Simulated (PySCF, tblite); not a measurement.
# C5H9Br: diradical character

Aim: compute the diradical character of C5H9Br (`[CH2]CCC[CH]Br`).

Programs: tblite 0.8.0 and PySCF 2.14.0, with routines of our own; each step states its level. All values are computed. Atoms count from 0.

### 1 The starting structure

15 atoms, charge 0, high-spin multiplicity 3; geometry from: distance geometry.

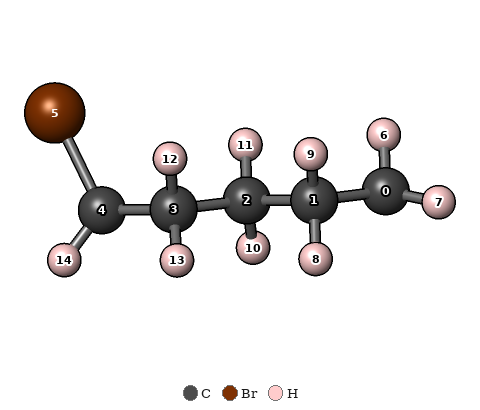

The starting geometry (carbon dark grey, bromine brown, hydrogen pink).

### 2 Geometry optimisation with GFN2-xTB, multiplicity 3

The job: settings as JSON, then the geometry in Å.

```
{"job": {"kind": "relax", "method": "GFN2-xTB"}, "charge": 0, "multiplicity": 3}
C     -2.474500     0.050200     0.533300
C     -1.250400    -0.133300    -0.360500
C     -0.066800    -0.042200     0.580200
C      1.187700    -0.214600    -0.229500
C      2.443300    -0.146800     0.574900
Br     3.219700     1.574400     0.776700
H     -2.457100     1.056800     0.979700
H     -3.393400    -0.198800     0.003500
H     -1.255000    -1.178000    -0.786400
H     -1.225300     0.615500    -1.156100
H     -0.140500    -0.810100     1.375200
H     -0.058900     0.953100     1.083400
H      1.215300     0.612100    -0.996100
H      1.141900    -1.142100    -0.838400
H      3.114100    -0.996300     0.517500
```

Launch:

```sh
$ OMP_NUM_THREADS=1 python exch_run.py task.json out
```

This one command runs all jobs of the session in turn.

Log:

```text
step      E/eV     max force
  0    -522.35719    3.515
  1    -522.61390    1.488
  2    -522.69937    0.850
  3    -522.77655    0.662
  4    -522.82152    0.434
  5    -522.85198    0.663
  6    -522.87759    0.622
  7    -522.89646    0.312
  8    -522.90636    0.252
  9    -522.91345    0.201
 10    -522.91895    0.197
 11    -522.92280    0.142
 12    -522.92518    0.116
 13    -522.92723    0.115
 14    -522.92976    0.148
 15    -522.93235    0.145
 16    -522.93422    0.097
 17    -522.93554    0.086
 18    -522.93697    0.115
 19    -522.93905    0.172
 20    -522.94192    0.210
 21    -522.94545    0.179
 22    -522.94955    0.170
 23    -522.95403    0.151
 24    -522.95815    0.155
 25    -522.96136    0.141
 26    -522.96402    0.126
 27    -522.96527    0.224
 28    -522.96779    0.148
 29    -522.96939    0.096
 30    -522.97086    0.064
 31    -522.97143    0.069
 32    -522.97242    0.067
 33    -522.97327    0.063
 34    -522.97401    0.049
 35    -522.97445    0.045
 36    -522.97480    0.041
 37    -522.97508    0.043
 38    -522.97532    0.041
 39    -522.97557    0.044
 40    -522.97592    0.054
 41    -522.97636    0.051
 42    -522.97673    0.041
 43    -522.97696    0.032
 44    -522.97710    0.030
 45    -522.97727    0.028
 46    -522.97747    0.027
 47    -522.97764    0.028
 48    -522.97775    0.025
 49    -522.97784    0.023
 50    -522.97793    0.022
 51    -522.97802    0.025
 52    -522.97810    0.025
 53    -522.97818    0.024
 54    -522.97830    0.027
 55    -522.97844    0.022
 56    -522.97856    0.023
 57    -522.97863    0.025
 58    -522.97871    0.027
 59    -522.97883    0.031
 60    -522.97901    0.033
 61    -522.97920    0.028
 62    -522.97934    0.021
 63    -522.97945    0.040
 64    -522.97959    0.028
 65    -522.97985    0.030
 66    -522.98015    0.042
 67    -522.98043    0.052
 68    -522.98074    0.054
 69    -522.98113    0.046
 70    -522.98155    0.063
 71    -522.98175    0.065
 72    -522.98192    0.033
 73    -522.98202    0.049
 74    -522.98209    0.025
 75    -522.98215    0.024
 76    -522.98218    0.026
 77    -522.98220    0.016
```

Hardware: 1 thread of Intel Xeon at 2.50GHz, shared host.

The steps of the relaxation: (not every step is listed)

```
step  energy from step 0 (eV)  largest force (eV/Å)
   0                   0.0000                3.5145
   1                  -0.2567                1.4884
   2                  -0.3422                0.8504
   3                  -0.4194                0.6622
   4                  -0.4643                0.4340
   5                  -0.4948                0.6629
   6                  -0.5204                0.6222
   7                  -0.5393                0.3122
   8                  -0.5492                0.2517
  14                  -0.5726                0.1479
  20                  -0.5847                0.2101
  26                  -0.6068                0.1263
  32                  -0.6152                0.0672
  38                  -0.6181                0.0407
  44                  -0.6199                0.0301
  50                  -0.6207                0.0220
  56                  -0.6214                0.0234
  62                  -0.6222                0.0207
  68                  -0.6236                0.0539
  72                  -0.6247                0.0332
  73                  -0.6248                0.0491
  74                  -0.6249                0.0246
  75                  -0.6250                0.0237
  76                  -0.6250                0.0257
  77                  -0.6250                0.0164
```

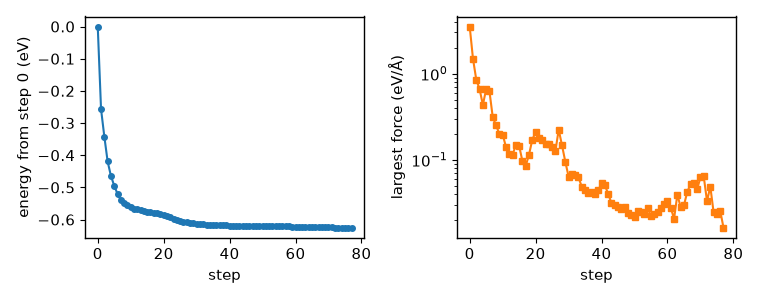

Energy and force, step by step.

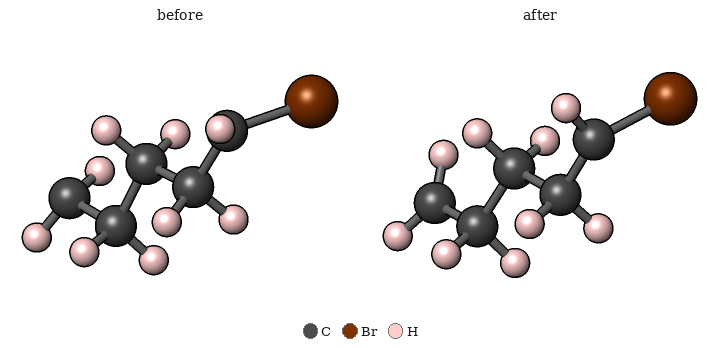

The geometry before (left) and after (right).

Distances of close pairs at the start and the end, largest changes first:

```
  bond  before (Å)  after (Å)  change (Å)
 C0–C1       1.527      1.473      -0.054
 C2–C3       1.503      1.545      +0.042
C4–Br5       1.899      1.862      -0.037
C3–H12       1.128      1.093      -0.035
 C1–H8       1.128      1.097      -0.031
 C0–H6       1.101      1.072      -0.029
C2–H11       1.115      1.092      -0.023
 C3–C4       1.493      1.475      -0.018
```

The final coordinates are the input of the step that follows.

### 3 Geometry optimisation at PBE0-D3(BJ)/def2-SVP, multiplicity 3

The job: settings as JSON, then the geometry in Å.

```
{"job": {"kind": "geom", "xc": "PBE0", "basis": "def2-SVP", "d3": "d3bj", "grid": 1, "mult": 3}, "charge": 0, "multiplicity": 3}
C     -2.497832     0.134265     0.441984
C     -1.282062    -0.114370    -0.351250
C     -0.002587     0.021343     0.471559
C      1.255333    -0.191006    -0.399288
C      2.499813    -0.134097     0.390262
Br     3.221675     1.519893     0.850415
H     -2.451495     0.680201     1.363329
H     -3.458105    -0.145642     0.056410
H     -1.330501    -1.112313    -0.805219
H     -1.233508     0.592300    -1.197359
H     -0.009747    -0.714144     1.278649
H      0.041195     1.015833     0.920330
H      1.270912     0.575592    -1.177928
H      1.187664    -1.173248    -0.875812
H      2.780517    -0.938729     1.047493
```

Log:

```text
step   0  E = -2769.00690925  max force = 0.018330
step   1  E = -2769.00870906  max force = 0.004437
step   2  E = -2769.00883674  max force = 0.001393
step   3  E = -2769.00887405  max force = 0.001888
step   4  E = -2769.00891828  max force = 0.002324
step   5  E = -2769.00895749  max force = 0.000862
step   6  E = -2769.00899646  max force = 0.000386
step   7  E = -2769.00902945  max force = 0.000305
step   8  E = -2769.00903374  max force = 0.000286
optimisation converged
```

Wall time 5.5 min (1 thread of Intel Xeon at 2.50GHz, shared host).

Along the way:

| step | energy from step 0 (eV) | largest force component (eV/Å) |
| --- | --- | --- |
| 0 | 0.0000 | 0.9426 |
| 1 | -0.0490 | 0.2282 |
| 2 | -0.0524 | 0.0716 |
| 3 | -0.0535 | 0.0971 |
| 4 | -0.0547 | 0.1195 |
| 5 | -0.0557 | 0.0443 |
| 6 | -0.0568 | 0.0198 |
| 7 | -0.0577 | 0.0157 |
| 8 | -0.0578 | 0.0147 |

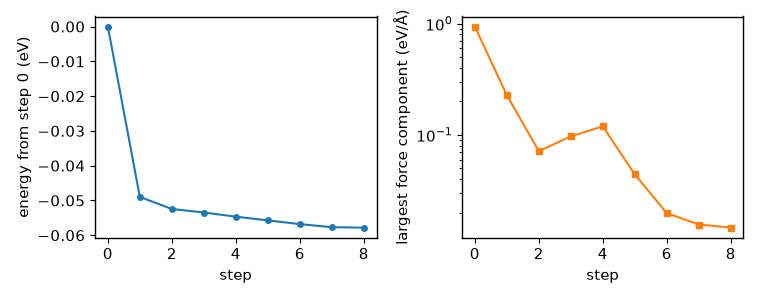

Energy and force, step by step.

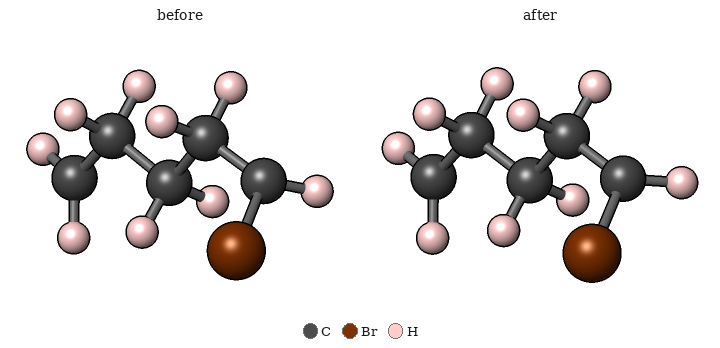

The geometry before (left) and after (right).

Close pairs (by a distance rule), those that changed most:

```csv
bond,before (Å),after (Å),change (Å)
C0–H6,1.072,1.094,+0.022
C0–H7,1.072,1.093,+0.021
C4–H14,1.076,1.092,+0.016
C3–H12,1.093,1.105,+0.012
C2–H11,1.092,1.103,+0.012
C0–C1,1.473,1.484,+0.011
C2–H10,1.092,1.103,+0.011
C2–C3,1.545,1.534,-0.011
```

The end geometry stands in the next job.

| at the end point | value |
| --- | --- |
| point group (found at 0.08 Å tolerance) | C1 |
| dipole moment (D) | n/a |
| ⟨S²⟩ | 2.010 |

### 4 Diradical character: CASSCF and SC-NEVPT2/def2-SVP (2,2), geometry of multiplicity 3

The job: settings as JSON, then the geometry in Å.

```
{"job": {"kind": "cas", "basis": "def2-SVP", "active": "magnetic"}, "charge": 0, "high_spin_multiplicity": 3}
C     -2.522235     0.141779     0.458819
C     -1.293297    -0.100854    -0.337040
C     -0.004357     0.002462     0.468918
C      1.252592    -0.224087    -0.379958
C      2.529326    -0.107069     0.365112
Br     3.124425     1.570962     0.918155
H     -2.478757     0.697320     1.399726
H     -3.508185    -0.081767     0.044100
H     -1.350910    -1.091745    -0.827540
H     -1.242752     0.619096    -1.183141
H     -0.025200    -0.726824     1.296395
H      0.059104     0.999469     0.937531
H      1.247928     0.491940    -1.221468
H      1.214472    -1.233774    -0.825854
H      2.989116    -0.941031     0.899822
```

With the program's defaults for keys left out, this is: CASSCF and SC-NEVPT2/def2-SVP spin states, gas phase.

Log:

```text
start orbitals: natural orbitals of the high-spin HF determinant (converged)
active space: 2 electrons in 2 orbitals, 36 closed; orbitals optimised for multiplicities 3 1
macro   0  E = -2766.4425590436  dE =  0.000e+00  |g| = 2.016e-02
macro   1  E = -2766.4426555077  dE = -9.646e-05  |g| = 8.832e-03
macro   2  E = -2766.4426784410  dE = -2.293e-05  |g| = 3.911e-03
macro   3  E = -2766.4426814936  dE = -3.053e-06  |g| = 1.824e-03
macro   4  E = -2766.4426824276  dE = -9.339e-07  |g| = 7.426e-04
macro   5  E = -2766.4426826272  dE = -1.997e-07  |g| = 4.307e-04
macro   6  E = -2766.4426826703  dE = -4.303e-08  |g| = 1.666e-04
CASSCF converged, mean energy = -2766.4426826703
2S+1 = 3  root 0  E(CAS) = -2766.44263952  E(NEVPT2) = -2767.33982506  occupations 1.000 1.000
2S+1 = 1  root 0  E(CAS) = -2766.44272582  E(NEVPT2) = -2767.33998262  occupations 1.041 0.959
2S+1 = 1  root 1  E(CAS) = -2766.04097602  E(NEVPT2) = -2767.20982440  occupations 2.000 0.000
2S+1 = 1  root 2  E(CAS) = -2766.00290065  E(NEVPT2) = -2767.16189777  occupations 2.000 0.000
D(spin-spin) = -0.0206 cm-1, E/D = 0.022
D(spin-orbit) = 0.0001 cm-1, D(total) = -0.0207 cm-1, E/D = 0.021
```

Wall time 23 s (1 thread of Intel Xeon at 2.50GHz, shared host).

Key values:

```csv
quantity,value
J (CASSCF),-9 cm⁻¹
J (NEVPT2),-17 cm⁻¹
low less high spin (NEVPT2),-0.1 kcal/mol
diradical index y0,0.96
zero-field D,-0.021 cm⁻¹
```

Mulliken spin populations of the high-spin state:

C0 0.96; C1 0.00; C2 0.01; C3 0.00; C4 0.91; Br5 0.06; H6 0.01; H7 0.01; H8 0.01; H9 0.02; H10 0.00; H11 0.00; H12 0.01; H13 0.00; H14 0.01

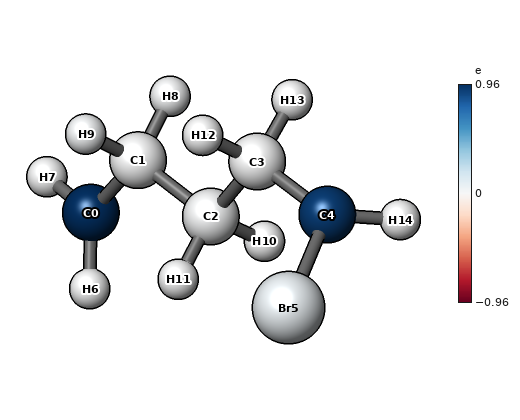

Mulliken spin populations of the high-spin state, as colours on the atoms.

### 5 Diradical character: CASSCF and SC-NEVPT2/def2-SVP (2,2), geometry of multiplicity 3

Settings changed since step 4:

```diff
@@ -1,2 +1,2 @@
-{"job": {"kind": "cas", "basis": "def2-SVP", "active": "magnetic"}, "charge": 0, "high_spin_multiplicity": 3}
+{"job": {"kind": "cas", "basis": "def2-SVP", "active": "natural", "max": 6, "thr": 0.006, "orbitals": "high"}, "charge": 0, "high_spin_multiplicity": 3}
 C     -2.522235     0.141779     0.458819
```

Level: CASSCF and SC-NEVPT2/def2-SVP spin states, gas phase.

Log:

```text
start orbitals: natural orbitals of the high-spin HF determinant (converged)
active space: 2 electrons in 2 orbitals, 36 closed; orbitals optimised for multiplicities 3
macro   0  E = -2766.4425423104  dE =  0.000e+00  |g| = 1.855e-02
macro   1  E = -2766.4426230420  dE = -8.073e-05  |g| = 8.682e-03
macro   2  E = -2766.4426458200  dE = -2.278e-05  |g| = 4.101e-03
macro   3  E = -2766.4426483412  dE = -2.521e-06  |g| = 1.715e-03
macro   4  E = -2766.4426492104  dE = -8.691e-07  |g| = 7.695e-04
macro   5  E = -2766.4426493887  dE = -1.784e-07  |g| = 4.306e-04
macro   6  E = -2766.4426494250  dE = -3.624e-08  |g| = 1.522e-04
CASSCF converged, mean energy = -2766.4426494250
2S+1 = 3  root 0  E(CAS) = -2766.44264942  E(NEVPT2) = -2767.33982772  occupations 1.000 1.000
2S+1 = 1  root 0  E(CAS) = -2766.44269476  E(NEVPT2) = -2767.33997084  occupations 1.038 0.962
2S+1 = 1  root 1  E(CAS) = -2766.04097869  E(NEVPT2) = -2767.20967566  occupations 2.000 0.000
2S+1 = 1  root 2  E(CAS) = -2766.00292471  E(NEVPT2) = -2767.16141143  occupations 2.000 0.000
D(spin-spin) = -0.0206 cm-1, E/D = 0.023
D(spin-orbit) = 0.0001 cm-1, D(total) = -0.0206 cm-1, E/D = 0.022
```

Wall time 16 s (1 thread of Intel Xeon at 2.50GHz, shared host).

J and the spin gap of this run are not to be taken as properties: the orbitals were optimised for multiplicity 3 alone, so the other state lies too high.

### 6 Diradical character: HF/def2-SVP, geometry of multiplicity 3

Settings changed since step 5:

```diff
@@ -1,2 +1,2 @@
-{"job": {"kind": "cas", "basis": "def2-SVP", "active": "natural", "max": 6, "thr": 0.006, "orbitals": "high"}, "charge": 0, "high_spin_multiplicity": 3}
+{"job": {"kind": "bs", "xc": "HF", "basis": "def2-SVP", "rks": true, "grid": 1}, "charge": 0, "high_spin_multiplicity": 3}
 C     -2.522235     0.141779     0.458819
```

Level: HF/def2-SVP high-spin, broken-symmetry and restricted single points, gas phase.

Log:

```text
high-spin state, multiplicity 3
final grid: 117464 points
cycle   1  E = -2766.3421023719  dE = -2.260e-01  |g| = 3.489e-01  |ddm| = 2.682e+00
cycle   2  E = -2766.4318608336  dE = -8.976e-02  |g| = 1.567e-01  |ddm| = 6.068e-01
cycle   3  E = -2766.4476816305  dE = -1.582e-02  |g| = 6.120e-02  |ddm| = 2.340e-01
cycle   4  E = -2766.4514769292  dE = -3.795e-03  |g| = 1.859e-02  |ddm| = 1.233e-01
cycle   5  E = -2766.4519692322  dE = -4.923e-04  |g| = 1.033e-02  |ddm| = 3.555e-02
cycle   6  E = -2766.4521812038  dE = -2.120e-04  |g| = 4.174e-03  |ddm| = 2.954e-02
cycle   7  E = -2766.4522224213  dE = -4.122e-05  |g| = 1.691e-03  |ddm| = 1.436e-02
cycle   8  E = -2766.4522294090  dE = -6.988e-06  |g| = 7.691e-04  |ddm| = 5.983e-03
cycle   9  E = -2766.4522309581  dE = -1.549e-06  |g| = 3.525e-04  |ddm| = 3.010e-03
cycle  10  E = -2766.4522312740  dE = -3.158e-07  |g| = 1.533e-04  |ddm| = 1.443e-03
cycle  11  E = -2766.4522313306  dE = -5.662e-08  |g| = 6.226e-05  |ddm| = 6.285e-04
cycle  12  E = -2766.4522313393  dE = -8.748e-09  |g| = 2.236e-05  |ddm| = 2.414e-04
converged SCF energy = -2766.4522313393

broken-symmetry state, M_S = 0, start: spins of the second site flipped
final grid: 55480 points
cycle   1  E = -2766.4501126264  dE = -7.718e-03  |g| = 3.613e-02  |ddm| = 1.853e-01
cycle   2  E = -2766.4514632374  dE = -1.351e-03  |g| = 1.926e-02  |ddm| = 6.587e-02
cycle   3  E = -2766.4521100526  dE = -6.468e-04  |g| = 8.050e-03  |ddm| = 5.115e-02
cycle   4  E = -2766.4522595844  dE = -1.495e-04  |g| = 3.035e-03  |ddm| = 2.761e-02
cycle   5  E = -2766.4522757376  dE = -1.615e-05  |g| = 1.183e-03  |ddm| = 8.437e-03
cycle   6  E = -2766.4522792910  dE = -3.553e-06  |g| = 5.493e-04  |ddm| = 4.554e-03
cycle   7  E = -2766.4522799492  dE = -6.582e-07  |g| = 2.709e-04  |ddm| = 1.861e-03
cycle   8  E = -2766.4522801556  dE = -2.065e-07  |g| = 8.690e-05  |ddm| = 1.323e-03
cycle   9  E = -2766.4522801736  dE = -1.797e-08  |g| = 3.651e-05  |ddm| = 3.361e-04
cycle  10  E = -2766.4522801761  dE = -2.473e-09  |g| = 1.790e-05  |ddm| = 1.085e-04
converged SCF energy = -2766.4522801761

<S^2> high spin = 2.0303, broken symmetry = 1.0299
E(HS) - E(BS) = 10.72 cm-1
J_noodleman = -10.72 cm-1
J_unprojected = -5.36 cm-1
J_yamaguchi = -10.71 cm-1

restricted closed-shell singlet
final grid: 55480 points
cycle   1  E = -2765.5215802440  dE =  5.598e-01  |g| = 1.464e+00  |ddm| = 2.541e+00
cycle   2  E = -2761.1578183896  dE =  4.364e+00  |g| = 2.976e+00  |ddm| = 6.667e+00
cycle   3  E = -2766.0576133824  dE = -4.900e+00  |g| = 6.159e-01  |ddm| = 6.368e+00
cycle   4  E = -2766.2219193029  dE = -1.643e-01  |g| = 1.986e-01  |ddm| = 1.255e+00
cycle   5  E = -2766.2229932322  dE = -1.074e-03  |g| = 3.927e-01  |ddm| = 1.011e+00
cycle   6  E = -2766.2297854357  dE = -6.792e-03  |g| = 3.704e-01  |ddm| = 3.358e-01
cycle   7  E = -2766.2479552843  dE = -1.817e-02  |g| = 2.766e-01  |ddm| = 2.510e-01
cycle   8  E = -2766.2709795262  dE = -2.302e-02  |g| = 1.141e-02  |ddm| = 5.353e-01
cycle   9  E = -2766.2710666062  dE = -8.708e-05  |g| = 4.363e-03  |ddm| = 5.160e-02
cycle  10  E = -2766.2710760533  dE = -9.447e-06  |g| = 6.376e-03  |ddm| = 3.044e-02
cycle  11  E = -2766.2710910179  dE = -1.496e-05  |g| = 1.101e-03  |ddm| = 1.454e-02
cycle  12  E = -2766.2710917322  dE = -7.143e-07  |g| = 5.244e-04  |ddm| = 4.331e-03
cycle  13  E = -2766.2710918500  dE = -1.178e-07  |g| = 1.064e-04  |ddm| = 1.422e-03
cycle  14  E = -2766.2710918622  dE = -1.217e-08  |g| = 3.551e-05  |ddm| = 5.417e-04
cycle  15  E = -2766.2710918634  dE = -1.266e-09  |g| = 1.061e-05  |ddm| = 1.980e-04
converged SCF energy = -2766.2710918634
```

It took 14 s on 1 thread of Intel Xeon at 2.50GHz, shared host.

Key values:

```csv
quantity,value
J (Yamaguchi),-11 cm⁻¹
"low less high spin, projected",-0.1 kcal/mol
closed shell less high spin (no spin gap: the broken-symmetry state lies far lower),113.7 kcal/mol
```

[end of part 1 of 2]
